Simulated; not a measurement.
# AlP (model cell, started as CsCl type): the cell at rest

Wanted: the relaxed cell of AlP (model cell, started as CsCl type).

Program: an electronic-structure code. Level of theory: DFT PBE, scalar-relativistic, plane waves, PAW. Results are calculated unless marked as measured.

The structure was built from a prototype and need not be the compound's stable phase.

### 1. Starting point

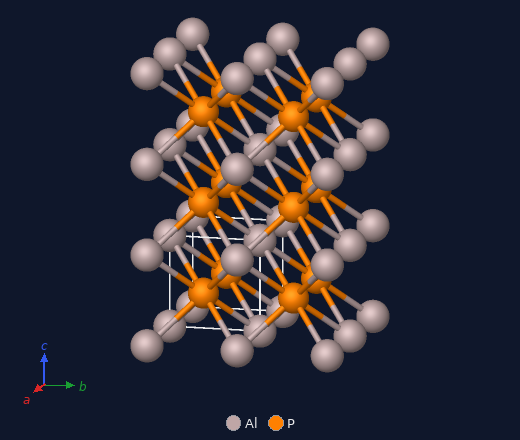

Start, viewed slightly off an axis; aluminium light grey, phosphorus orange. 2×2×3 cells are drawn. Some periodic images of atoms are drawn too.

### 2. Probe on a coarse mesh

A quick single point on a coarse mesh tells whether the cell has a gap and how far it is from rest, which sets the k mesh and smearing that follow.

File input.yaml:

```yaml
crystal:
  lattice:
    - [2.98421, 0.0, 0.0]
    - [0.0, 2.98421, 0.0]
    - [0.0, 0.0, 2.98421]
  atoms:
    - { symbol: Al, position: [0.0, 0.0, 0.0] }
    - { symbol: P, position: [0.5, 0.5, 0.5] }
kpoints:
  mp_grid: { grid: [6, 6, 6] }
hamiltonian:
  xc: pbe
scf:
  occupations: { method: gaussian, width: 0.1 }
output:
  forces: true
  stress: true
  eigenvalues: true
```

Command:

```sh
$ dft run input.yaml --threads 4 --pin off --max-ram 7168MiB --backend cpu --events-out ev --progress --plain --runs-dir out
```

Numbers of over 12 decimals in the logs are rounded to 6 here.

The log of the run:

```text
Engine: dft, aarch64-unknown-linux-gnu
Pseudopotentials: kind: paw
Pseudopotential: Al, paw, valence charge 3, recommended cutoff 420 eV (normal), Al.paw
Pseudopotential: P, paw, valence charge 5, recommended cutoff 420 eV (normal), P.paw
Functional definition: PBE
  parameter kappa = 0.804
  parameter beta = 0.066725
  exchange = pbe_x(kappa = kappa, mu = beta*pi^2/3)
[...]
--- Band table (eV; the first three rows and the last of 20) ---
  k-point 0: bands = ["-3.9847", "10.5140", "10.5140", "10.5140", "13.7313", "13.7818", "13.7818", "24.5473"]
  k-point 1: bands = ["-3.5643", "7.2617", "10.8459", "10.8459", "14.1524", "14.2354", "17.6155", "21.3222"]
  k-point 2: bands = ["-2.3704", "3.6344", "11.7282", "11.7282", "15.2906", "15.5844", "18.2675", "18.2675"]
  k-point 19: bands = ["3.8978", "6.9430", "6.9430", "6.9430", "9.9820", "9.9820", "9.9820", "13.3106"]
[key lines of the parts left out:]
SCF converged after 6 iterations
Free energy (F): -1292.843537 eV
Fermi energy:    11.269812 eV
P = ⅓ Tr σ = 16.6258 GPa (166.258 kbar)
```

Elapsed: 0.23 s, on 4 threads of Arm Neoverse V2, shared host; peak memory 0.24 GiB; 0.52 s of CPU time.

Numbers from this step:

```
pressure          : 16.63 GPa
volume per atom   : 13.29 Å³
gap on the k-mesh : 0 eV
```

The coarse mesh shows no gap and a pressure of 16.6 GPa.

### 3. Rough relaxation

The start is far from rest, so a relaxation with loose tolerances brings it close first.

input.yaml, as its differences from that of step 2:

```diff
@@ -18 +18,6 @@
   eigenvalues: true
+relax:
+  adjacent_minimum: "off"
+  f_tol: 0.05
+  max_steps: 80
+  cell: { stress_tol: 0.5 }
```

The log of the run:

```text
[...]
Crystal: 2 atoms, lattice volume = 26.576 Å³
Basis set: ecut = 420 eV, 485 PW (Γ), exchange–correlation on 40×40×40 points (8 copies of the dense FFT grid, shifted against one another)
Bands: 8, of which v1, the nominal top of the filled ones, is band 4 counted from 1 (3 counted from 0)
Symmetry: 48 space group operations
[...]
k-points: 20 of 216
[...]
--- Relaxed structure (4 steps of the walk, 4 accepted, 1 SCFs on fresh bases) ---
  F+E_penalty+E_count = -1293.00800260 eV   max|allowed force component| = 3.205e-31 eV/Å   (the final SCF, on the basis selected at the relaxed cell)
  cell:  # Å, volume = 30.0719 Å³
    - [3.109713, 0, 0]
    - [0, 3.109713, 0.0]
    - [0, 0, 3.109713]
  atoms:
    - { symbol: Al, position: [0, 0, 0] }
    - { symbol: P, position: [0.5, 0.5, 0.5] }
[key lines of the parts left out:]
SCF converged after 4 iterations
Free energy (F): -1293.008003 eV
Fermi energy:    9.594008 eV
P = ⅓ Tr σ = 0.1491 GPa (1.491 kbar)
```

Elapsed: 0.87 s, on 4 threads; peak memory 0.27 GiB; 2.4 s of CPU time.

Relaxation path:

| step | energy less that of the first step (eV) | largest force component (eV/Å) | pressure (GPa) | volume (Å³) |
| --- | --- | --- | --- | --- |
| 1 | 0.0000 | 0.0000 | 16.63 | 26.58 |
| 2 | -0.1536 | 0.0000 | 3.31 | 29.19 |
| 3 | -0.1620 | 0.0000 | 0.56 | 29.92 |
| 4 | -0.1623 | 0.0000 | 0.03 | 30.07 |
| 5* | -0.1645 | 0.0000 | 0.15 | 30.07 |

Relaxation steps marked * repeat the geometry before them on a plane-wave basis chosen anew for their cell, so energy and pressure can jump there.

The run keeps the 48 symmetry operations that it works with, so distortions that break them were not tested.

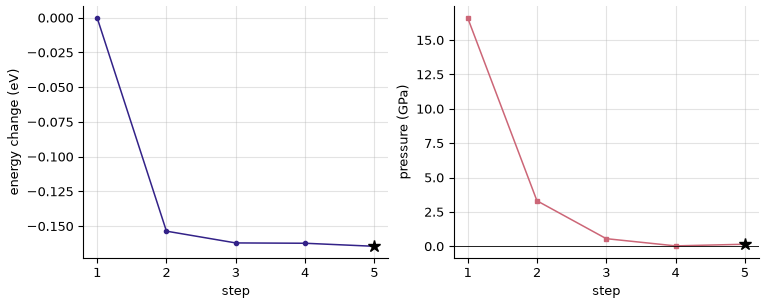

Energy and pressure along the relaxation. Stars mark steps on a basis chosen anew.

| conventional cell, symmetrised | before | after | change |
| --- | --- | --- | --- |
| a (Å) | 2.984 | 3.110 | +4.2 % |
| b (Å) | 2.984 | 3.110 | +4.2 % |
| c (Å) | 2.984 | 3.110 | +4.2 % |
| volume (Å³/atom) | 13.29 | 15.04 | +13.2 % |

The relaxed structure:

```xyz
2
Lattice="3.1097 0.0000 0.0000 0.0000 3.1097 0.0000 0.0000 0.0000 3.1097" Properties=species:S:1:pos:R:3 pbc="T T T"
Al    0.0000    0.0000    0.0000
P     1.5549    1.5549    1.5549
```

This step gave:

* pressure: 0.1491 GPa
* volume per atom: 15.04 Å³

In this step the volume went from 13.29 to 15.04 Å³/atom.

### 4. Bringing the structure to rest

Harmonic phonons are second derivatives at a point where the forces vanish, and they are wanted at zero stress, so atoms and cell are relaxed first.

input.yaml, the sections that differ from step 3:

```yaml
crystal:
  lattice:
    - [3.1097126836, 0.0, 0.0]
    - [0.0, 3.1097126836, 0.0]
    - [0.0, 0.0, 3.1097126836]
  atoms:
    - { symbol: Al, position: [0.0, 0.0, 0.0] }
    - { symbol: P, position: [0.5, 0.5, 0.5] }
kpoints:
  mp_grid: { grid: [12, 12, 12] }
relax:
  adjacent_minimum: "off"
  f_tol: 0.005
  max_steps: 80
  cell: { stress_tol: 0.05 }
# hamiltonian, scf, output: as in step 3
```

The log of the run:

```text
[...]
Crystal: 2 atoms, lattice volume = 30.072 Å³
Basis set: ecut = 420 eV, 619 PW (Γ), exchange–correlation on 48×48×48 points (8 copies of the dense FFT grid, shifted against one another)
Bands: 8, of which v1, the nominal top of the filled ones, is band 4 counted from 1 (3 counted from 0)
[... 1 set-up line as in the run before ...]
[...]
k-points: 84 of 1728
[...]
SCF iter   1: F=—  HF=-1292.951431 eV  |F-HF|=—  |Δ(HF+E_count)|=         —  Δρ=2.98e-3  dr2=4.99e-3  ethr=1.77e-3  ⟨swp⟩=5.2  Hψ=5435  notcnv=0
[...]
SCF iter   6: F=-1292.949668 eV  HF=-1292.949668 eV  |F-HF|=1.01e-10  |Δ(HF+E_count)|=  5.47e-10  Δρ=6.19e-7  dr2=1.73e-10  ethr=7.66e-11  ⟨swp⟩=2.7  Hψ=2920  notcnv=0
SCF 1 converged in 6 iterations: F = -1292.949668 eV  dr2 = 1.73e-10
[...]
relax step   1: F+E_penalty+E_count = -1292.94966777 eV  Δ(F+E_penalty+E_count) = +0.000e0 eV  max|allowed force component| = 1.044e-30 eV/Å  Δτ_max = 0.0000 Å  P = +1.036 GPa  Ω = 30.072 Å³  (6 SCF iters, dr2 threshold 1.00e-7 eV, accepted)
Crystal: 2 atoms, lattice volume = 30.380 Å³
[...]
SCF iter   4: F=-1292.950631 eV  HF=-1292.950631 eV  |F-HF|=3.39e-10  |Δ(HF+E_count)|=   3.23e-7  Δρ=2.21e-6  dr2=1.03e-9  ethr=2.50e-9  ⟨swp⟩=3.4  Hψ=3307  notcnv=0
SCF 2 converged in 4 iterations: F = -1292.950631 eV  dr2 = 1.03e-9
relax step   2: F+E_penalty+E_count = -1292.95063068 eV  Δ(F+E_penalty+E_count) = -9.629e-4 eV  max|allowed force component| = 2.301e-31 eV/Å  Δτ_max = 0.0000 Å  P = +0.061 GPa  Ω = 30.380 Å³  energy of the carried Pulay correction = -8.403e-5 eV  (4 SCF iters, dr2 threshold 2.00e-7 eV, accepted)
Crystal: 2 atoms, lattice volume = 30.400 Å³
[...]
SCF iter   3: F=-1292.950629 eV  HF=-1292.950629 eV  |F-HF|=2.89e-9  |Δ(HF+E_count)|=   1.02e-8  Δρ=2.59e-6  dr2=3.70e-9  ethr=1.17e-10  ⟨swp⟩=4.6  Hψ=2498  notcnv=0
SCF 3 converged in 3 iterations: F = -1292.950629 eV  dr2 = 3.70e-9
[...]
relax step   3: F+E_penalty+E_count = -1292.95062917 eV  Δ(F+E_penalty+E_count) = +1.503e-6 eV  max|allowed force component| = 1.253e-31 eV/Å  Δτ_max = 0.0000 Å  P = +0.001 GPa  Ω = 30.400 Å³  energy of the carried Pulay correction = -8.935e-5 eV  (3 SCF iters, dr2 threshold 9.39e-9 eV, accepted)
[...]
SCF iter   4: F=-1292.950732 eV  HF=-1292.950732 eV  |F-HF|=5.18e-11  |Δ(HF+E_count)|=   1.99e-9  Δρ=4.15e-7  dr2=5.29e-12  ethr=1.00e-12  ⟨swp⟩=4.9  Hψ=3993  notcnv=0
SCF 4 converged in 4 iterations: F = -1292.950732 eV  dr2 = 5.29e-12
relax step   4: F+E_penalty+E_count = -1292.95073162 eV  Δ(F+E_penalty+E_count) = -1.024e-4 eV  max|allowed force component| = 3.328e-31 eV/Å  Δτ_max = 0.0000 Å  P = +0.007 GPa  Ω = 30.400 Å³  stress off target by 7.27e-3 GPa  SCF on the basis re-selected at this cell (its energy is not comparable with the rows above)  (4 SCF iters)
[...]
SCF converged after 4 iterations
Free energy (F): -1292.950732 eV
[...]
Internal energy: -1292.944451 eV  (E = F + TS)
E sigma→0 (E₀):  -1292.947592 eV
Entropy (-TS):   -0.006280 eV (-3.140 meV/atom)
Fermi energy:    9.535575 eV
[...]
--- Stress (GPa, compression-positive) ---
        0.007273      -0.000000       0.000000
       -0.000000       0.007273       0.000000
        0.000000       0.000000       0.007273
  P = ⅓ Tr σ = 0.0073 GPa (0.073 kbar)
--- Band table (eV; the first three rows and the last of 84) ---
[...]
--- Relaxed structure (3 steps of the walk, 3 accepted, 1 SCFs on fresh bases) ---
[...]
cell:  # Å, volume = 30.3995 Å³
    - [3.120965, 0, 0]
    - [0, 3.120965, 0.0]
    - [0, 0.0, 3.120965]
  atoms:
    - { symbol: Al, position: [0, 0, 0] }
    - { symbol: P, position: [0.5, 0.5, 0.5] }
```

Wall time 1.7 s (4 threads); peak memory 0.3 GiB.

Relaxation path:

| step | energy less that of the first step (eV) | largest force component (eV/Å) | pressure (GPa) | volume (Å³) |
| --- | --- | --- | --- | --- |
| 1 | 0.0000 | 0.0000 | 1.04 | 30.07 |
| 2 | -0.0010 | 0.0000 | 0.06 | 30.38 |
| 3 | -0.0010 | 0.0000 | 0.00 | 30.40 |
| 4* | -0.0011 | 0.0000 | 0.01 | 30.40 |

Relaxation steps marked * repeat the geometry before them on a plane-wave basis chosen anew for their cell, so energy and pressure can jump there.

Forces are held to the 48 operations that the run works with; a distortion that breaks them can't arise in this run.

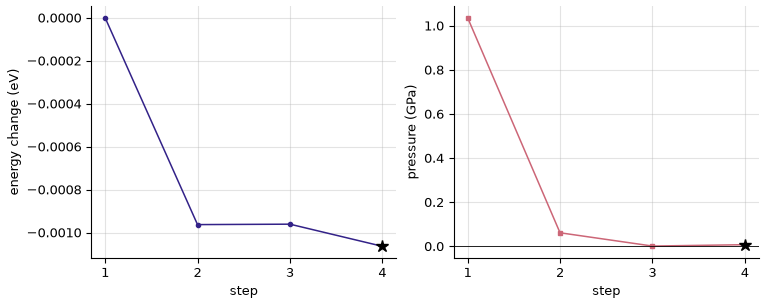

Energy and pressure along the relaxation. Stars mark steps on a basis chosen anew.

| conventional cell, symmetrised | before | after | change |
| --- | --- | --- | --- |
| a (Å) | 3.110 | 3.121 | +0.4 % |
| b (Å) | 3.110 | 3.121 | +0.4 % |
| c (Å) | 3.110 | 3.121 | +0.4 % |
| volume (Å³/atom) | 15.04 | 15.20 | +1.1 % |

Final coordinates:

```cif
data_structure
_symmetry_space_group_name_H-M 'P 1'
_symmetry_Int_Tables_number 1
_cell_length_a 3.1210
_cell_length_b 3.1210
_cell_length_c 3.1210
_cell_angle_alpha 90.000
_cell_angle_beta 90.000
_cell_angle_gamma 90.000
_cell_volume 30.40
loop_
_atom_site_label
_atom_site_type_symbol
_atom_site_fract_x
_atom_site_fract_y
_atom_site_fract_z
_atom_site_occupancy
Al1 Al 0.00000 0.00000 0.00000 1
P2 P 0.50000 0.50000 0.50000 1
```

This step gave:

```
pressure        : 0.007273 GPa
volume per atom : 15.20 Å³
```

In this step the volume went from 15.04 to 15.20 Å³/atom.

### 5. Tight relaxation

Phonons need a cell at rest on their own settings, so the relaxation is repeated with tight tolerances on forces and stress on the k mesh and occupations of the first response run.

input.yaml, the sections that differ from step 4:

```yaml
crystal:
  lattice:
    - [3.1209647278, 0.0, 0.0]
    - [0.0, 3.1209647278, 0.0]
    - [0.0, 0.0, 3.1209647278]
  atoms:
    - { symbol: Al, position: [0.0, 0.0, 0.0] }
    - { symbol: P, position: [0.5, 0.5, 0.5] }
scf:
  occupations: { method: methfessel_paxton, width: 0.15 }
relax:
  adjacent_minimum: "off"
  f_tol: 0.001
  max_steps: 60
  cell: { stress_tol: 0.01 }
# kpoints, hamiltonian, output: as in step 4
```

The log of the run:

```text
[...]
Crystal: 2 atoms, lattice volume = 30.400 Å³
Basis set: ecut = 420 eV, 619 PW (Γ), exchange–correlation on 48×48×48 points (8 copies of the dense FFT grid, shifted against one another)
Bands: 8, of which v1, the nominal top of the filled ones, is band 4 counted from 1 (3 counted from 0)
[... 1 set-up line as in the run before ...]
[...]
k-points: 84 of 1728
[...]
P = ⅓ Tr σ = -0.0024 GPa (-0.024 kbar)
--- Band table (eV; the first three rows and the last of 84) ---
[...]
--- Relaxed structure (1 steps of the walk, 1 accepted, 1 SCFs on fresh bases) ---
[...]
cell:  # Å, volume = 30.3995 Å³
    - [3.1209647278, 0.0, 0.0]
    - [0.0, 3.1209647278, 0.0]
    - [0.0, 0.0, 3.1209647278]
  atoms:
    - { symbol: Al, position: [0.0, 0.0, 0.0] }
    - { symbol: P, position: [0.5, 0.5, 0.5] }
[key lines of the parts left out:]
SCF converged after 5 iterations
Free energy (F): -1292.947797 eV
Fermi energy:    9.535147 eV
```

It took 0.97 s on 4 threads; peak memory 0.3 GiB; 3.2 s of CPU time.

Little changed from the start: no atom moved by 0.005 Å and no cell edge by 0.1 %.

Numbers from this step:

```
pressure : -0.002439 GPa
```

The forces vanish by symmetry and the pressure is -0.002 GPa, within the tolerances set. The cell now holds 15.20 Å³/atom.

### 6. Results

```json
{
  "space group after relaxation (within 0.01 Å)": "Pm-3m",
  "lattice constant a": "3.121 Å",
  "lattice constant b": "3.121 Å",
  "lattice constant c": "3.121 Å",
  "volume per atom": "15.2 Å³"
}
```

What this shows: The forces vanish by symmetry and the pressure is -0.002 GPa, within the tolerances set. The cell now holds 15.20 Å³/atom. The relaxation keeps the symmetry of its start, so it says nothing on stability against lower symmetry. The starting cell was built on a prototype and not taken from a measurement, so the phase need not exist.

[Logs are printed without paths, hosts, clocks, repeated set-up lines and the standing remarks that a program may print on its own settings, such as how far it seeks lower states.]

[Hosts, paths, dates, database ids (printed as entryN), source tags and the programs' standing remarks are cut or masked in the printed files.]
